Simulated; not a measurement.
# Ru(0001) / 3 layers Re(0001) / Ru(0001): conductance against the span of the density's k-mesh

Aim: how far does the span of the density's k-mesh move the conductance of Ru(0001) / 3 layers Re(0001) / Ru(0001), and what does each rung cost?

Main program and level: unnamed code; plane-wave DFT, PBE, PAW files; ballistic transport by layer matching (Landauer), zero bias.

### Step 1. The starting structure

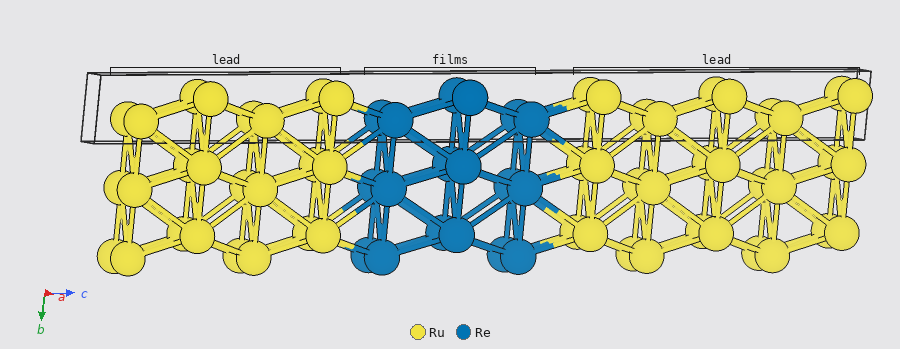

Start, viewed from the side, with the c axis across the page; ruthenium yellow, rhenium blue. 2×3×1 cells are drawn.

The cell holds 12 atoms: 9 Ru and 3 Re. Its edges and angles: a = 2.706 Å, b = 2.706 Å, c = 26.230 Å, α = 90.0°, β = 90.0°, γ = 120.0°. It derives from Ru and Re. Regions: lead, 9 atoms (9 Ru); films, 3 atoms (3 Re). The structure is stacked along c, and the current runs across the ab planes.

### Step 2. Rung 1

This rung of a ladder sets the span of the density's k-mesh to 8 Å, coarser than advised. Energies from -0.27 to 0.27 eV in steps of 0.036 eV cover the slope of the Fermi function at 300 K, so the program can form a conductance.

input.yaml reads:

```yaml
crystal:
  lattice:
    - [2.7058, 0.0, 0.0]
    - [-1.3529, 2.3432915376, 0.0]
    - [0.0, 0.0, 26.2304745816]
  atoms:
    - { symbol: Ru, position: [0.3333333333, 0.6666666667, 0.0408103558] }
    - { symbol: Ru, position: [0.6666666667, 0.3333333333, 0.1224310673] }
    - { symbol: Ru, position: [0.3333333333, 0.6666666667, 0.2040517789] }
    - { symbol: Ru, position: [0.6666666667, 0.3333333333, 0.2856724905] }
    - { symbol: Re, position: [0.3333333333, 0.6666666667, 0.3707184456] }
    - { symbol: Re, position: [0.6666666667, 0.3333333333, 0.4591896442] }
    - { symbol: Re, position: [0.3333333333, 0.6666666667, 0.5476608429] }
    - { symbol: Ru, position: [0.6666666667, 0.3333333333, 0.632706798] }
    - { symbol: Ru, position: [0.3333333333, 0.6666666667, 0.7143275095] }
    - { symbol: Ru, position: [0.6666666667, 0.3333333333, 0.7959482211] }
    - { symbol: Ru, position: [0.3333333333, 0.6666666667, 0.8775689327] }
    - { symbol: Ru, position: [0.6666666667, 0.3333333333, 0.9591896442] }
kpoints:
  mp_grid: { grid: [4, 4, 1] }
hamiltonian:
  xc: pbe
scf:
  occupations: { method: fermi_dirac, width: 0.1 }
output:
  transmission:
    leads: [[0, 2]]
    kmesh: [20, 20]
    e_range: [-0.27, 0.27]
    de: 0.036
```

Command:

```console
$ dft run input.yaml --threads 4 --pin off --max-ram 8192MiB --backend cpu --events-out ev --progress --plain --runs-dir out
```

Numbers of over 12 decimals in the logs are rounded to 6 here.

The program printed:

```text
Engine: dft, aarch64-unknown-linux-gnu
Pseudopotentials: kind: paw
Pseudopotential: Ru, paw, valence charge 16, recommended cutoff 420 eV (normal), Ru.paw
Pseudopotential: Re, paw, valence charge 15, recommended cutoff 420 eV (normal), Re.paw
Functional definition: PBE
  parameter kappa = 0.804
  parameter beta = 0.066725
  exchange = pbe_x(kappa = kappa, mu = beta*pi^2/3)
  correlation = pbe_c(beta = beta)
Crystal: 12 atoms, lattice volume = 166.314 Å³
Basis set: ecut = 420 eV, 3309 PW (Γ)
Bands: 114, of which v1, the nominal top of the filled ones, is band 95 counted from 1 (94 counted from 0)
Symmetry: 12 space group operations
Space group: P-6m2 (ITA 187), of the structure as read, at distance tolerance 5.5e-5 Å
k-points: 4 of 16 (time reversal used)
Non-local potential: Ru, projectors of the file, l = 0: 3, l = 1: 2, l = 2: 2, l = 3: 1
Non-local potential: Re, projectors of the file, l = 0: 3, l = 1: 2, l = 2: 2, l = 3: 1
PAW form: soft (Blöchl's): semilocal exchange-correlation on the pseudo side does not see the compensation charge
PAW one-centre angular grid: Ru, 590 points (default); XC on 64 Gauss nodes
PAW one-centre angular grid: Re, 590 points (default); XC on 64 Gauss nodes
Initial density: superposition of atomic densities (neutral atoms: chi_scale 0, normalization atom), corrected by the library's trained network
Initial wavefunctions: pseudopotential atomic-orbital guess
Functional: x = pbe(κ = 0.804, μ = 0.219515), c = pbe(β = 0.066725)
SCF iter   1: F=—  HF=-85512.972699 eV  |F-HF|=—  |Δ(HF+E_count)|=         —  Δρ=1.60e-2  dr2=5.59e0  ethr=1.77e-3  ⟨swp⟩=5.0  Hψ=1367  notcnv=0
preconditioner: auto → Kerker (q_TF=auto, 2.787 Å⁻¹)  [metal: Δε(μ)=0.170 eV  Ē_g=5.209 eV  σ=0.100 eV  W_gap=0.36  n_scr=64 (ndim 8)  ℏωp=27.8 eV  f_vac=0.000  D(μ)=13.55/eV (n_scr^D=170)]
SCF iter   2: F=—  HF=-85512.933041 eV  |F-HF|=—  |Δ(HF+E_count)|=   3.97e-2  Δρ=8.31e-3  dr2=2.28e0  ethr=1.77e-3  ⟨swp⟩=1.0  Hψ=528  notcnv=0
SCF iter   3: F=—  HF=-85512.911922 eV  |F-HF|=—  |Δ(HF+E_count)|=   2.11e-2  Δρ=1.33e-3  dr2=3.27e-2  ethr=1.20e-3  ⟨swp⟩=1.0  Hψ=452  notcnv=0
SCF iter   4: F=—  HF=-85512.911376 eV  |F-HF|=—  |Δ(HF+E_count)|=   5.46e-4  Δρ=2.81e-4  dr2=2.60e-3  ethr=1.73e-5  ⟨swp⟩=1.0  Hψ=452  notcnv=0  defer=1
SCF iter   5: F=—  HF=-85512.911368 eV  |F-HF|=—  |Δ(HF+E_count)|=   7.69e-6  Δρ=8.68e-5  dr2=7.01e-5  ethr=1.38e-6  ⟨swp⟩=1.0  Hψ=452  notcnv=0  defer=1
SCF iter   6: F=—  HF=-85512.911348 eV  |F-HF|=—  |Δ(HF+E_count)|=   2.01e-5  Δρ=3.02e-5  dr2=4.80e-6  ethr=3.71e-8  ⟨swp⟩=2.0  Hψ=488  notcnv=0  defer=1
SCF iter   7: F=—  HF=-85512.911348 eV  |F-HF|=—  |Δ(HF+E_count)|=   2.18e-7  Δρ=6.28e-6  dr2=2.16e-7  ethr=2.54e-9  ⟨swp⟩=1.8  Hψ=456  notcnv=0  defer=1
SCF iter   8: F=-85512.911348 eV  HF=-85512.911348 eV  |F-HF|=7.62e-8  |Δ(HF+E_count)|=   1.35e-8  Δρ=1.74e-6  dr2=7.89e-8  ethr=5.29e-11  ⟨swp⟩=4.0  Hψ=907  notcnv=0
SCF 1 converged in 8 iterations: F = -85512.911348 eV  dr2 = 7.89e-8
  greatest PAW one-centre occupation: 1.000 electrons in one spin orbital (limit 2), on the Re atom at site 6 (counted from 0), in its partial waves of l = 0
transmission: 212 of 2112 steps passed
transmission: 423 of 2112 steps passed
[...]
transmission: 2112 of 2112 steps passed
SCF converged after 8 iterations
Free energy (F): -85512.911348 eV
Harris-Foulkes:  -85512.911348 eV  (|F-HF|=7.62e-8)
Internal energy: -85512.472416 eV  (E = F + TS)
E sigma→0 (E₀):  -85512.691882 eV
Entropy (-TS):   -0.438932 eV (-36.578 meV/atom)
Fermi energy:    23.638820 eV
--- Per-component energies (eV) ---
  E_band       = -680.909078
  E_kinetic    = 6258.535557
  E_local      = -15268.610534  (includes V_loc(G=0)·N_el)
  E_nonlocal   = 3234.686176
  E_hartree    = 5295.424519
  E_xc         = -2929.712421
  E_vxc        = -3069.110474  (∫ρ·V_xc dr)
  E_paw        = -57124.616055  (= ΣΔE_a)
  E_vpaw       = -2427.270385  (= ΣTr[D̂ρ^β])
  E_aug_tail   = -0.001977  (compensation charges beyond the density's cutoff)
  E_ewald      = -24978.177681
  E_smearing   = -0.438932  (= −TS)
  E_closure    = 0.000000  (closes the sum)
  Σ components = -85512.911348   (vs F -85512.911348, Δ=0.00e0)
--- Band table (eV) ---
  k-point 0: bands = [... 91 lower, 22.3560, 22.3560, 22.4917, 22.4917, 22.8569, 22.8569, 23.2315, 23.2315, ... 15 higher]
  k-point 1: bands = [... 91 lower, 22.9776, 23.0493, 23.0699, 23.1992, 23.3061, 23.4354, 23.4986, 23.5403, ... 15 higher]
  k-point 2: bands = [... 91 lower, 25.2291, 25.2389, 25.4234, 25.4497, 25.4743, 25.4834, 25.4982, 25.5153, ... 15 higher]
  k-point 3: bands = [... 91 lower, 23.5001, 23.5715, 23.8768, 24.0221, 24.2949, 24.7907, 24.8207, 24.9756, ... 15 higher]
--- Transmission ---
  basis      : 55 plane waves across, 48 finite elements along
  points     : 44, standing for a mesh of 20 x 20
  filling    : by the input's occupations and mesh, since the crystals that have channels conduct as metals do. If one of these is a semiconductor, that mesh has misplaced its level
  energies   : 16 from -0.270000 to 0.270000 eV about the Fermi level, 0.036000 eV apart; the leads are filled to 0.000000 eV, and channels, transmission and decay are at 0.018000 eV
  crystal 0  : Ru2, at the sites [0, 2], period 4.2819 Å, over 19.27 Å; its Hamiltonian steps by up to 32.8 meV: too much for a lead, lay more layers or, if its atoms are ordered, name the step of that order
    offset         : up to 0.0000 Å between an atom of the period and one for which it stands
    filled         : 194.4 meV under the level at which it is neutral
    channels       : 1.290000e0 a spin
    conductance    : 1.6454e15 S/m² at 300 K; may be off by some 0.0 % by where its bands' edges are placed, 7.4 % from the k-mesh, 0.7 % from the distance to neutral
    slowest decay  : 0.0002 /Å at (0.4000, 0.1000)
  junction   : crystal 0 to crystal 0, -0.70 to 21.25 Å
    transmission   : 8.528697e-1 a spin
    conductance    : 1.0810e15 S/m² at 300 K (1.0597e15 on every other point, 1.0814e15 on every other energy)
    error estimate : 0.0 % from the energy spacing and 3.1 % from band edges of the leads and from resonances (wavevectors taken as independent; lower de), 8.1 % from the k-mesh, 13.6 % from the steps of its leads' Hamiltonians or their offsets (lay more layers), 1.6 % from the distance to neutral
    resistance     : 3.1748e-4 Ω µm² beyond half of each lead's own
```

Run time: 39 s. Hardware: 4 threads of Arm Neoverse V2, shared host; peak memory 0.55 GiB.

The run finished; it serves as a test, and its numbers are not taken as the result.

### Step 3. Rung 2

This rung of a ladder sets the span of the density's k-mesh to 12 Å, coarser than advised.

Changes to input.yaml since step 2:

```diff
@@ -19,3 +19,3 @@
 kpoints:
-  mp_grid: { grid: [4, 4, 1] }
+  mp_grid: { grid: [6, 6, 1] }
 hamiltonian:
```

The program printed:

```text
[...]
Crystal: 12 atoms, lattice volume = 166.314 Å³
Basis set: ecut = 420 eV, 3309 PW (Γ)
Bands: 114, of which v1, the nominal top of the filled ones, is band 95 counted from 1 (94 counted from 0)
Symmetry: 12 space group operations
[...]
k-points: 7 of 36 (time reversal used)
[...]
SCF iter   1: F=—  HF=-85512.744383 eV  |F-HF|=—  |Δ(HF+E_count)|=         —  Δρ=2.20e-2  dr2=4.20e1  ethr=1.77e-3  ⟨swp⟩=5.0  Hψ=2434  notcnv=0  defer=2
[...]
SCF iter  10: F=-85512.423330 eV  HF=-85512.423330 eV  |F-HF|=6.21e-9  |Δ(HF+E_count)|=   1.14e-8  Δρ=7.76e-7  dr2=6.41e-9  ethr=5.29e-11  ⟨swp⟩=4.1  Hψ=1077  notcnv=0
SCF 1 converged in 10 iterations: F = -85512.423330 eV  dr2 = 6.41e-9
[...]
transmission: 212 of 2112 steps passed
transmission: 423 of 2112 steps passed
[...]
transmission: 2112 of 2112 steps passed
SCF converged after 10 iterations
Free energy (F): -85512.423330 eV
[...]
Internal energy: -85512.052211 eV  (E = F + TS)
E sigma→0 (E₀):  -85512.237771 eV
Entropy (-TS):   -0.371119 eV (-30.927 meV/atom)
Fermi energy:    23.744271 eV
[...]
--- Band table (eV; the first three rows and the last of 7) ---
  k-point 0: bands = [... 91 lower, 22.3918, 22.3918, 22.6200, 22.6200, 22.7924, 22.7924, 23.1684, 23.1684, ... 15 higher]
  k-point 1: bands = [... 91 lower, 22.2417, 22.2820, 22.4879, 22.5582, 22.5899, 22.8172, 23.0063, 23.0545, ... 15 higher]
  k-point 2: bands = [... 91 lower, 23.6865, 23.7034, 23.8268, 23.9470, 24.1178, 24.1765, 24.2213, 24.2375, ... 15 higher]
  k-point 6: bands = [... 91 lower, 23.5693, 23.6116, 24.6435, 24.6441, 24.6712, 24.6974, 24.7330, 24.7337, ... 15 higher]
--- Transmission ---
  basis      : 55 plane waves across, 48 finite elements along
  points     : 44, standing for a mesh of 20 x 20
[...]
filled         : 104.3 meV over the level at which it is neutral
    channels       : 1.440000e0 a spin
[...]
slowest decay  : 0.0539 /Å at (0.3000, 0.1500)
  junction   : crystal 0 to crystal 0, -0.70 to 21.25 Å
    transmission   : 8.168307e-1 a spin
[...]
resistance     : 4.3088e-4 Ω µm² beyond half of each lead's own
```

It took 40 s on 4 threads; peak memory 0.67 GiB; 100 s of CPU time.

The run finished; it serves as a test, and its numbers are not taken as the result.

### Step 4. Rung 3

This rung of a ladder sets the span of the density's k-mesh to 18 Å.

Changes to input.yaml since step 3:

```diff
@@ -19,3 +19,3 @@
 kpoints:
-  mp_grid: { grid: [6, 6, 1] }
+  mp_grid: { grid: [8, 8, 1] }
 hamiltonian:
```

The program printed:

```text
[...]
Crystal: 12 atoms, lattice volume = 166.314 Å³
Basis set: ecut = 420 eV, 3309 PW (Γ)
Bands: 114, of which v1, the nominal top of the filled ones, is band 95 counted from 1 (94 counted from 0)
Symmetry: 12 space group operations
[...]
k-points: 10 of 64 (time reversal used)
[...]
SCF iter   1: F=—  HF=-85512.640602 eV  |F-HF|=—  |Δ(HF+E_count)|=         —  Δρ=1.44e-2  dr2=1.55e1  ethr=1.77e-3  ⟨swp⟩=5.0  Hψ=3486  notcnv=0  defer=1
[...]
SCF iter   9: F=-85512.548699 eV  HF=-85512.548699 eV  |F-HF|=7.74e-9  |Δ(HF+E_count)|=   2.75e-9  Δρ=5.58e-7  dr2=8.03e-9  ethr=5.29e-11  ⟨swp⟩=1.7  Hψ=1413  notcnv=0
the search or the solves at the SCF's close seem to have found levels that the self-consistency loop had missed (the run counts 1). By its estimate they hold 1.05e-11 electrons. The energies and the density leave them out; if the run goes on with those levels, later outputs use occupations computed again with them
SCF 1 converged in 9 iterations: F = -85512.548699 eV  dr2 = 8.03e-9
[...]
transmission: 212 of 2112 steps passed
transmission: 423 of 2112 steps passed
[...]
transmission: 2112 of 2112 steps passed
SCF converged after 9 iterations
Free energy (F): -85512.548699 eV
[...]
Internal energy: -85512.228529 eV  (E = F + TS)
E sigma→0 (E₀):  -85512.388614 eV
Entropy (-TS):   -0.320169 eV (-26.681 meV/atom)
Fermi energy:    23.668011 eV
[...]
--- Band table (eV; the first three rows and the last of 10) ---
  k-point 0: bands = [... 91 lower, 22.4381, 22.4381, 22.4536, 22.4536, 22.8250, 22.8250, 23.1982, 23.1982, ... 15 higher]
  k-point 1: bands = [... 91 lower, 22.1690, 22.2791, 22.3398, 22.5342, 22.5754, 22.7266, 22.8892, 22.9954, ... 15 higher]
  k-point 2: bands = [... 91 lower, 22.8679, 22.9542, 22.9895, 23.1448, 23.2357, 23.3128, 23.4617, 23.5279, ... 15 higher]
  k-point 9: bands = [... 91 lower, 23.6490, 23.6780, 24.5870, 24.6485, 24.7263, 24.7678, 24.8052, 24.9301, ... 15 higher]
--- Transmission ---
  basis      : 55 plane waves across, 48 finite elements along
  points     : 44, standing for a mesh of 20 x 20
[...]
filled         : 78.4 meV under the level at which it is neutral
    channels       : 1.290000e0 a spin
[...]
slowest decay  : 0.0434 /Å at (0.3000, 0.0000)
  junction   : crystal 0 to crystal 0, -0.70 to 21.25 Å
    transmission   : 8.480802e-1 a spin
[...]
resistance     : 3.3278e-4 Ω µm² beyond half of each lead's own
```

Wall time 43 s (4 threads); peak memory 0.69 GiB; 1.8 min of CPU time.

This step gave:

| Item | Value |
| --- | --- |
| free energy | -85512.5487 eV |
| energy at zero smearing | -85512.3886 eV |
| Fermi energy | 23.67 eV |
| cell area | 6.340 Å² |
| step of the lead's potential | 13.5 meV |
| ballistic conductance of the lead | 1.59e15 S/m² |
| estimated errors of the lead's conductance | 0, 8, 5.4 % (band edges, k-mesh, distance from neutral) |
| lead conductance per cell | 1.300 G₀ |
| conductance of the junction | 1.04e15 S/m² |
| junction conductance per cell | 0.8507 G₀ |
| estimated errors of the junction's conductance | 0.7, 0, 8.9, 3.6, 1.1 % (energy step, band edges, k-mesh, leads' steps, distance from neutral) |
| area resistance that the stack adds (contact term taken off, spin by spin) | 0.3328 fΩ m² |

Per spin. Transmission, zone mean against energy, zero at the Fermi level:

| energy (eV) | transmission, zone mean |
| --- | --- |
| -0.270 | 1.04 |
| -0.234 | 1.00 |
| -0.198 | 0.956 |
| -0.162 | 0.904 |
| -0.126 | 0.848 |
| -0.090 | 0.852 |
| -0.054 | 0.849 |
| -0.018 | 0.850 |
| 0.018 | 0.848 |
| 0.054 | 0.853 |
| 0.090 | 0.856 |
| 0.126 | 0.877 |
| 0.162 | 0.859 |
| 0.198 | 0.834 |
| 0.234 | 0.854 |
| 0.270 | 0.827 |

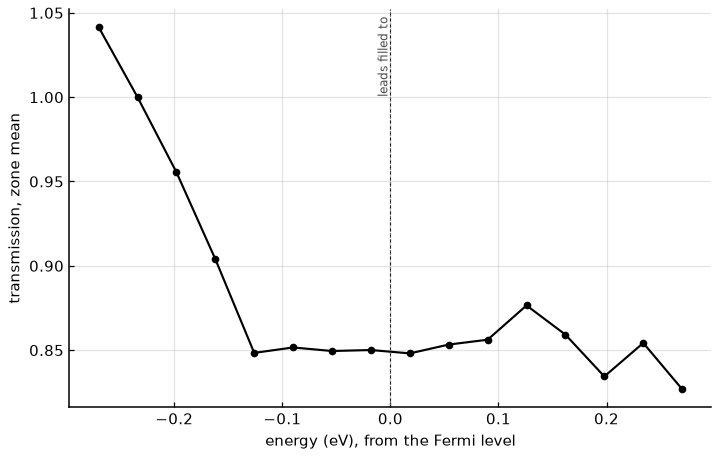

Transmission, zone mean against energy.

The lead's potential steps by 14 meV from period to period, small in itself. The program estimates the junction's conductance to 8.9 % from the k-mesh, 1.1 % from the leads' distance from neutral and 3.6 % from their steps.

### Step 5. Rung 4

This rung of a ladder sets the span of the density's k-mesh to 27 Å.

Changes to input.yaml since step 4:

```diff
@@ -19,3 +19,3 @@
 kpoints:
-  mp_grid: { grid: [8, 8, 1] }
+  mp_grid: { grid: [12, 12, 1] }
 hamiltonian:
```

The program printed:

```text
[...]
Crystal: 12 atoms, lattice volume = 166.314 Å³
Basis set: ecut = 420 eV, 3309 PW (Γ)
Bands: 114, of which v1, the nominal top of the filled ones, is band 95 counted from 1 (94 counted from 0)
Symmetry: 12 space group operations
[...]
k-points: 19 of 144 (time reversal used)
[...]
--- Transmission ---
  basis      : 55 plane waves across, 48 finite elements along
  points     : 44, standing for a mesh of 20 x 20
[...]
filled         : 11.5 meV under the level at which it is neutral
    channels       : 1.350000e0 a spin
[...]
slowest decay  : 0.0950 /Å at (0.2500, 0.2000)
  junction   : crystal 0 to crystal 0, -0.70 to 21.25 Å
    transmission   : 8.479242e-1 a spin
[...]
resistance     : 3.5439e-4 Ω µm² beyond half of each lead's own
[key lines of the parts left out:]
SCF converged after 9 iterations
Free energy (F): -85512.529599 eV
Fermi energy:    23.706982 eV
```

The job ended after 45 s (4 threads; peak memory 0.79 GiB).

Numbers from this step:

- free energy: -85512.5296 eV
- energy at zero smearing: -85512.3593 eV
- Fermi energy: 23.71 eV
- step of the lead's potential: 11.8 meV
- ballistic conductance of the lead: 1.66e15 S/m²
- estimated errors of the lead's conductance: 0, 8.3, 1.3 % (band edges, k-mesh, distance from neutral)
- lead conductance per cell: 1.355 G₀
- junction conductance per cell: 0.8539 G₀
- estimated errors of the junction's conductance: 0, 0.2, 8.3, 5.3, 0.1 % (energy step, band edges, k-mesh, leads' steps, distance from neutral)
- area resistance that the stack adds (contact term taken off, spin by spin): 0.3544 fΩ m²

Per spin. Table of transmission, zone mean by energy, zero at the Fermi level:

| energy (eV) | transmission, zone mean |
| --- | --- |
| -0.270 | 1.00 |
| -0.234 | 0.959 |
| -0.198 | 0.894 |
| -0.162 | 0.843 |
| -0.126 | 0.847 |
| -0.090 | 0.856 |
| -0.054 | 0.858 |
| -0.018 | 0.849 |
| 0.018 | 0.848 |
| 0.054 | 0.863 |
| 0.090 | 0.855 |
| 0.126 | 0.822 |
| 0.162 | 0.820 |
| 0.198 | 0.811 |
| 0.234 | 0.787 |
| 0.270 | 0.755 |

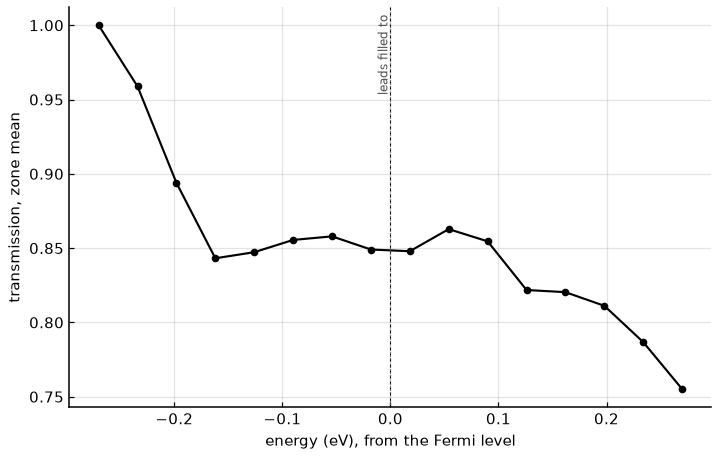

Transmission, zone mean, plotted against energy.

The conductance of the junction is 1.0e15 S/m², 0.38 % over the 1.0e15 S/m² of the last finished run, within the error estimates, leads' steps apart, of 8.9 and 8.3 %.

(Part 1 of 2 ends here.)

[Logs are printed without paths, hosts, clocks, repeated set-up lines and the standing remarks that a program may print on its own settings, such as how far it seeks lower states.]

[Hosts, paths, dates, database ids (printed as entryN), source tags and the programs' standing remarks are cut or masked in the printed files.]
